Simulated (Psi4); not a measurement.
**TlI (thallium iodide) at MP3/def2-TZVPP (core potential)**

What is the vertical ionisation energy of TlI (thallium iodide) at MP3/def2-TZVPP (core potential)? 

Program for the calculation: Psi4 1.11.

2 further runs of the same task are left out: 2 set aside as unsound or not needed.

**1. The system as given**

TlI: 2 atoms, total charge 0, spin state singlet. SMILES: `[I][Tl]`. The shape is that of a PBE0-D4/def2-TZVP optimisation.

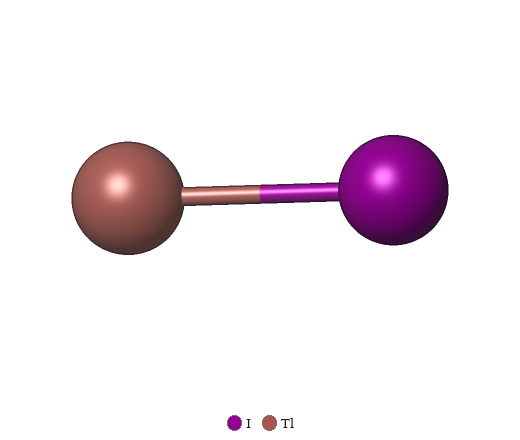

Viewed from a chosen angle; iodine purple, thallium brown.

**2. The energy at MP3/def2-TZVPP (core potential)**

job.json reads:

```json
{
 "schema_name": "qcschema_input",
 "schema_version": 1,
 "molecule": {
  "schema_name": "qcschema_molecule",
  "schema_version": 2,
  "symbols": ["I", "Tl"],
  "geometry": [0.0, 0.0, -0.0158737, 0.0, 0.0, 5.35257366],
  "molecular_charge": 0,
  "molecular_multiplicity": 1,
  "fix_symmetry": "c1"
 },
 "driver": "energy",
 "model": {
  "method": "mp3",
  "basis": "def2-TZVPP"
 },
 "keywords": {
  "reference": "rhf",
  "puream": true,
  "e_convergence": 1e-09,
  "d_convergence": 1e-08,
  "scf_type": "pk",
  "num_frozen_docc": 8,
  "mp_type": "conv"
 }
}
```

Command:

```
$ psi4 --qcschema job.json -n 1 --memory 1600MB
```

stdout:

```text
[...]
    !!!  WARNING: ECP capability is in beta. Please check occupations closely.  !!!
[...]
  Running in c1 symmetry.
[...]
  Nuclear repulsion =   97.793638419880111
[...]
  Multiplicity = 1
[...]
  Nalpha       = 23
  Nbeta        = 23
[...]
    Number of basis functions: 100
[...]
   @RHF iter   1:  -468.07179734000033   -3.84084e+00   6.82327e-03 DIIS/ADIIS
[...]
   @RHF iter  12:  -468.26602389003904   -1.98952e-12   2.21165e-09 DIIS
[...]
    Orbital Energies [Eh]
    ---------------------
    Doubly Occupied:
       1A     -7.684742     2A     -5.677241     3A     -5.534375
       4A     -5.532101     5A     -5.532101     6A     -3.503940
       7A     -3.503940     8A     -3.498959     9A     -2.228963
      10A     -2.227714    11A     -2.227714    12A     -2.225192
      13A     -2.225192    14A     -0.889143    15A     -0.879484
      16A     -0.879484    17A     -0.874200    18A     -0.874200
      19A     -0.824639    20A     -0.498379    21A     -0.340256
      22A     -0.340256    23A     -0.323890
[...]
  @RHF Final Energy:  -468.26602389003904
   => Energetics <=
    Nuclear Repulsion Energy =             97.7936384198801107
    One-Electron Energy =               -1015.4671164896144546
    Two-Electron Energy =                 449.4074541796952644
    Total Energy =                       -468.2660238900390368
[...]
 Multipole Moments:
 ------------------------------------------------------------------------------------
     Multipole            Electronic (a.u.)      Nuclear  (a.u.)        Total (a.u.)
 ------------------------------------------------------------------------------------
 L = 1.  Multiply by 2.5417464519 to convert [e a0] to [Debye]
 Dipole X            :         -0.0000001            0.0000000           -0.0000001
 Dipole Y            :          0.0000000            0.0000000            0.0000000
 Dipole Z            :         41.7324856          -39.7825265            1.9499591
 Magnitude           :                                                    1.9499591
[...]
	SCS-MP2 Total Energy (a.u.)        :  -469.02238480320062
	SOS-MP2 Total Energy (a.u.)        :  -468.97258205680305
[...]
	SOS-PI-MP2 Total Energy (a.u.)     :  -469.02693268501565
[...]
	MP2 Total Energy (a.u.)            :  -469.12199029599560
[...]
	SCS-MP3 Total Energy (a.u.)        :  -469.00425048748139
[...]
	MP3 Total Energy (a.u.)            :  -469.04945303311865
[...]
```

The result, in JSON:

```text
{
 "driver": "energy",
 "model": {
  "method": "mp3",
  "basis": "def2-TZVPP"
 },
 "success": true,
 "return_result": -469.04945303311865,
 "properties": {
  "calcinfo_nbasis": 100,
  "calcinfo_nmo": 100,
  "calcinfo_nalpha": 23,
  "calcinfo_nbeta": 23,
  "calcinfo_natom": 2,
  "nuclear_repulsion_energy": 97.79363841988011,
  "return_energy": -469.04945303311865,
  "scf_one_electron_energy": -1015.4671164896145,
  "scf_two_electron_energy": 449.40745417969526,
  "scf_dipole_moment": [-5.015686414444005e-08, 9.546637189602218e-09, 1.9499591159107794],
  "scf_total_energy": -468.26602389003904,
  "scf_iterations": 12,
  "mp2_same_spin_correlation_energy": -0.31246012383040445,
  "mp2_opposite_spin_correlation_energy": -0.5435062821261598,
  "mp2_singles_energy": 0.0,
  "mp2_doubles_energy": -0.8559664059565641,
  "mp2_correlation_energy": -0.8559664059565648,
  "mp2_total_energy": -469.1219902959956
 }
}
```

Run time: 8.1 s. Hardware: 1 thread of Intel Xeon 6975P-C (Granite Rapids), shared host; peak memory 0.81 GiB.

**3. The doublet cation, same level**

itl.xyz reads:

```xyz
2
ITl
I      0.000000     0.000000    -0.008400
Tl     0.000000     0.000000     2.832460
```

itl.py reads:

```python
import psi4

psi4.set_memory('1600 MB')
psi4.set_num_threads(1)
psi4.set_output_file('output.dat', False)

with open('itl.xyz') as f:
    atoms = ''.join(f.readlines()[2:])
molecule = psi4.geometry('1 2\n' + atoms + 'symmetry c1\nno_reorient\nno_com')

psi4.set_options({
    'basis': 'def2-TZVPP',
    'reference': 'uhf',
    'puream': True,
    'e_convergence': 1e-09,
    'd_convergence': 1e-08,
    'scf_type': 'pk',
    'num_frozen_docc': 8,
    'maxiter': 100,
    'mp_type': 'conv',
})

energy_value, wavefunction = psi4.energy('mp3', molecule=molecule, return_wfn=True)
print(f'total energy {energy_value:.8f} hartree = {energy_value * 27.211386:.5f} eV')
```

Command:

```
$ python itl.py
```

output.dat:

```text
[...]
    !!!  WARNING: ECP capability is in beta. Please check occupations closely.  !!!
[...]
  Running in c1 symmetry.
[...]
  Nuclear repulsion =   97.793638405887648
[...]
  Multiplicity = 2
[...]
  Nalpha       = 23
  Nbeta        = 22
[...]
    Number of basis functions: 100
[...]
   @UHF iter   1:  -467.79603372965971   -3.57371e+00   6.05917e-03 ADIIS/DIIS
[...]
   @UHF iter  21:  -467.97445270941046   -1.39266e-11   7.87059e-09 DIIS
[...]
   @S^2 Observed:                7.895370951E-01
[...]
    Orbital Energies [Eh]
    ---------------------
    Alpha Occupied:
       1A     -7.946515     2A     -5.903662     3A     -5.808361
       4A     -5.787179     5A     -5.787179     6A     -3.729399
       7A     -3.728236     8A     -3.728236     9A     -2.499862
      10A     -2.493436    11A     -2.493436    12A     -2.475907
      13A     -2.475907    14A     -1.137310    15A     -1.102663
      16A     -1.102663    17A     -1.101297    18A     -1.101297
      19A     -1.081027    20A     -0.736383    21A     -0.593302
      22A     -0.578774    23A     -0.578774
    Alpha Virtual:
      24A     -0.166801    25A     -0.166801    26A     -0.115657
[...]
  @UHF Final Energy:  -467.97445270941046
   => Energetics <=
    Nuclear Repulsion Energy =             97.7936384058876484
    One-Electron Energy =               -1004.4225465641255823
    Two-Electron Energy =                 438.6544554488274343
    Total Energy =                       -467.9744527094104569
  UHF NO Occupations:
  HONO-2 :   21  A 1.9977143
  HONO-1 :   22  A 1.9838134
[...]
 Multipole Moments:
 ------------------------------------------------------------------------------------
     Multipole            Electronic (a.u.)      Nuclear  (a.u.)        Total (a.u.)
 ------------------------------------------------------------------------------------
 L = 1.  Multiply by 2.5417464519 to convert [e a0] to [Debye]
 Dipole X            :          0.0000013            0.0000000            0.0000013
 Dipole Y            :         -0.0000001            0.0000000           -0.0000001
 Dipole Z            :       -107.6209730          112.0072044            4.3862314
 Magnitude           :                                                    4.3862314
[...]
	SCS-MP2 Total Energy (a.u.)        :  -468.69783074481978
	SOS-MP2 Total Energy (a.u.)        :  -468.65002932313848
[...]
	SOS-PI-MP2 Total Energy (a.u.)     :  -468.70199675496372
[...]
	MP2 Total Energy (a.u.)            :  -468.79343358818232
[...]
	SCS-MP3 Total Energy (a.u.)        :  -468.68169897487894
[...]
	MP3 Total Energy (a.u.)            :  -468.72890650841907
[...]
```

The script printed:

```text
total energy -468.72890651 hartree = -12754.76320 eV
```

Run time: 17 s. Hardware: 1 thread of Intel Xeon 6975P-C (Granite Rapids), shared host; peak memory 0.81 GiB.

**4. Results**

At MP3/def2-TZVPP (core potential), 8 core orbitals frozen:

| quantity | value |
| --- | --- |
| singlet TlI: total energy | -469.04945 Eh |
| singlet TlI: HOMO energy (Hartree–Fock orbitals) | -8.81 eV |
| singlet TlI: LUMO energy (Hartree–Fock orbitals) | 0.29 eV |
| singlet TlI: HOMO–LUMO gap (Hartree–Fock orbitals) | 9.10 eV |
| singlet TlI: correlation energy (8 core orbitals frozen) | -783.4 mEh |
| doublet cation: total energy | -468.72891 Eh |
| doublet cation: HOMO energy (Hartree–Fock orbitals) (highest over α and β) | -15.36 eV |
| doublet cation: LUMO energy (Hartree–Fock orbitals) (lowest over α and β) | -7.14 eV |
| doublet cation: correlation energy (8 core orbitals frozen) | -754.5 mEh |
| doublet cation: ⟨S²⟩ of the reference determinant | 0.790 |
| vertical ionisation energy (to the doublet cation) | 8.723 eV |

The vertical ionisation energy comes to 8.72 eV (201 kcal/mol).
